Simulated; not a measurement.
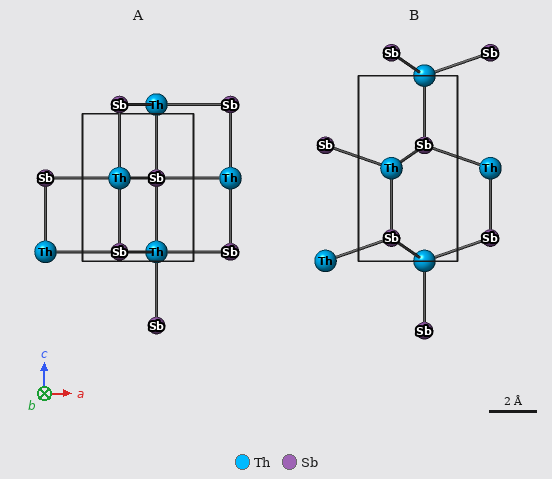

Two geometries of crystalline ThSb (built on the wurtzite type), drawn at one scale. One is the start of a relaxation, the other its converged end. Style: ball-and-stick. Shown: the cell of the calculation, along the b axis.

These are results of DFT PBEsol, scalar-relativistic, plane waves, PAW, not measurements. Settings: plane-wave cutoff 420 eV; k-point mesh 8 × 8 × 4; occupations gaussian; smearing width 0.05 eV; no spin polarisation; cell relaxed at fixed volume; force threshold 0.01 eV/Å; at most 40 steps.

Which of the two is the end point?

Answer. Structure A is the relaxed one. After 8 accepted moves (10 points after the start) the energy has fallen by 435 meV per atom. The largest force component goes from 0.06 to 0.00056 eV/Å. The pressure goes from −0.07 to −5.27 GPa. The SCF was repeated twice at an unchanged geometry on a basis and grid sized afresh for the cell, which shifted the energy by 3.7 meV per atom at most. The largest moves relative to the cell, 0.39 Å, are those of Th and Sb atoms. Largest moves by element: Th 0.39 Å, Sb 0.39 Å. The drawn cell changes at constant volume: a = b 4.962 → 5.565 Å (+12.1 %), c 8.048 → 6.399 Å (−20.5 %). Among the contacts that change: Sb–Th 5.016 → 3.200 Å, Sb–Th 3.032 → 3.213 Å. New bonds form: Sb–Th (5.02 → 3.20 Å). Among the angles between lasting bonds that change: Th–Sb–Th 109.1° → 90.0°, Sb–Th–Sb 109.1° → 90.0°, Sb–Th–Sb 109.8° → 120.0°. The space group (tolerance 0.01 Å) goes from P6_3mc (No. 186) to P6_3/mmc (No. 194). The run took roughly 5 core-minutes on a shared host.
